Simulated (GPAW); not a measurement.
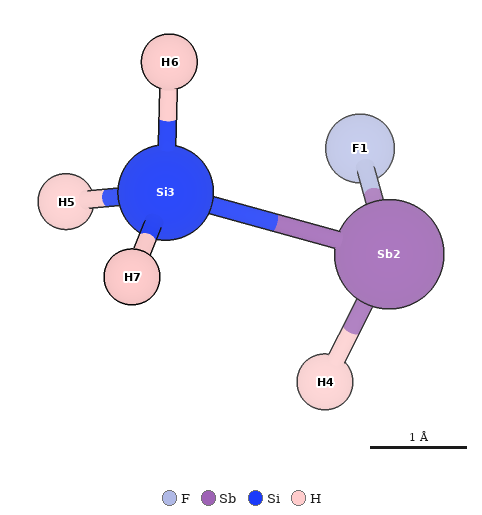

*The input geometry (ball-and-stick view, seen at a tilt; atoms are numbered from 1 in the order of the input). Sticks mark near contacts.*

Bond lengths as drawn: F–Sb 2.03 Å, H–Sb 1.71 Å, H–Si 1.46 Å and Sb–Si 2.56 Å.

Calculation of the molecule and its ions of SiSbH$_{4}$F

The run: calculation of the molecule and its ions of SiSbH$_{4}$F, SMILES [F][SbH][SiH3]. Method and program: LDA (PW92)/sz(dzp), scalar-relativistic datasets (GPAW 26.7.0).

The geometry comes from this level: GFN2-xTB.

### Input (mol_ipea.py)
```python
from ase import Atoms
from gpaw import GPAW

# Structure
mol = Atoms("FSbSiHHHH",
    positions=[[ -0.525430,  -2.089490,   1.099560],
               [ -1.546210,  -0.773760,  -0.053710],
               [  0.450310,   0.827660,   0.076640],
               [ -0.842910,  -1.513390,  -1.428590],
               [  1.750620,   0.201900,  -0.138240],
               [  0.448950,   1.481820,   1.384490],
               [  0.264680,   1.865260,  -0.940140]])
mol.center(vacuum=4.5)

energies = {}
for name, charge, unpaired in [("neutral", 0, 0), ("oxidised", 1, 1)]:
    mol.set_initial_magnetic_moments([unpaired / len(mol)] * len(mol))
    dft = GPAW(mode="lcao",
               charge=charge,
               occupations={"name": "fermi-dirac", "width": 0.0, "fixmagmom": unpaired > 0},
               xc="LDA",
               h=0.25,
               basis="sz(dzp)",
               symmetry="off",
               maxiter=100,
               txt=f'{name}.txt')
    mol.calc = dft
    energies[name] = mol.get_potential_energy()
    print(f'{name:10} {energies[name]:12.5f} eV')

ip = energies["oxidised"] - energies["neutral"]
print(f"Vertical IP             {ip:.3f} eV")
```

Run as:
```bash
python mol_ipea.py > mol_ipea.log
```

### What the program printed
```
neutral       -19.69294 eV
oxidised       -9.40201 eV
Vertical IP             10.291 eV
```

### Key numbers

| quantity | value |
| --- | --- |
| outcome | converged |
| ionisation energy | 10.29 eV |
| hardware | 1 thread of Arm Neoverse V1, 24 GiB of memory available, shared host |
| wall time | 10 s |
| peak memory | 0.5 GiB |

### Notes

On so coarse a grid the energy depends on the position of the molecule, which gives spurious forces.
